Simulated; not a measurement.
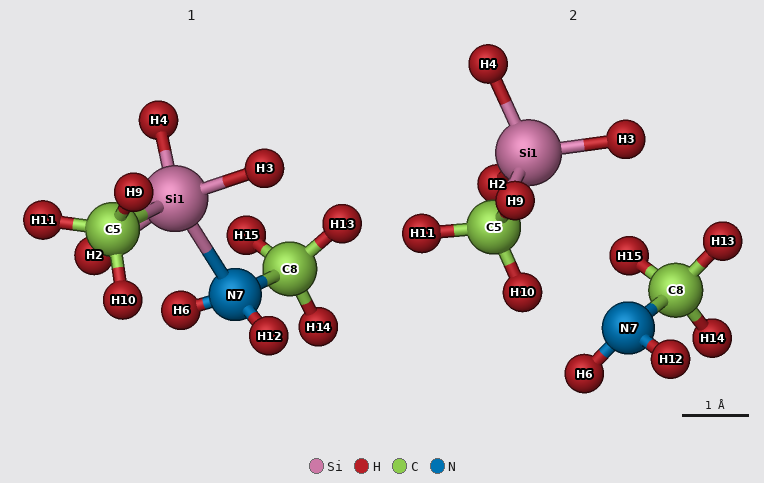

Two geometries of C$_{2}$H$_{11}$NSi (started from a transition state, displaced along its imaginary mode), drawn at one scale. One is the start of a relaxation, the other its converged end. Style: ball-and-stick. Shown from a free direction.

Theory: RKS PBE0-D4/def2-TZVP. Settings: force threshold 0.005 eV/Å; at most 200 steps.

Q: Which of the two is the end point?

A: Structure 2 is the relaxed one. The atom that moves furthest after the best rigid fit is H4 (1.63 Å). Largest moves by element: H 1.63 Å, Si 0.82 Å, N 0.53 Å, C 0.33 Å. Some distances before and after: Si1–H6 2.033 → 3.684 Å, Si1–N7 1.938 → 3.206 Å, Si1–C8 2.891 → 3.704 Å, Si1–H2 1.772 → 1.487 Å. Bonds break, among them: Si1–N7 (1.94 → 3.21 Å). Among the angles between lasting bonds that change: H2–Si1–H3 163.1° → 109.7°, H2–Si1–C5 88.2° → 112.4°, H2–Si1–H4 88.1° → 106.6°. The energy falls by 2.029 eV in 19 accepted moves (20 points after the start). The largest force component goes from 8.4 to 0.0038 eV/Å. The line search rejected the trial step at point 11 of the run, counted from 0. Cost: 91 s on 8 threads of Intel Xeon @ 2.50GHz, with other jobs on the host.
